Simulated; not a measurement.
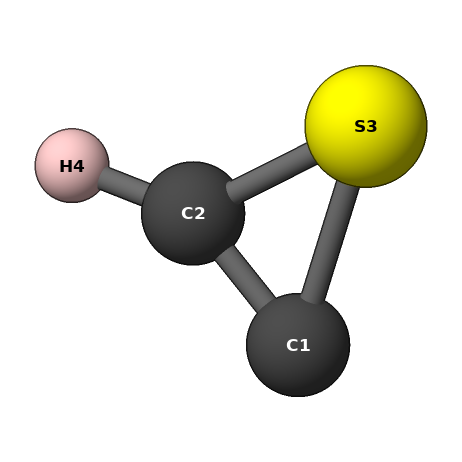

The questions are on Mulliken charges. Charge 0, doublet. The computed structure is the end point of a PBE-D4/def2-SVP optimisation. No frequency run is at hand to confirm it as a minimum. Properties computed with UKS PBE-D4/def2-SVP.

Give the Mulliken charges atom by atom.

| atom | value (e) |
| --- | --- |
| C1 | −0.16 |
| C2 | −0.01 |
| S3 | 0.08 |
| H4 | 0.09 |

Mulliken values depend strongly on the basis set and can even reverse the polarity of a bond.

Time and hardware: the run behind this (4 atoms in its input) took 7.5 s (wall time) on 2 threads of Arm Neoverse V1. The host was shared with other jobs. The program was a development build.
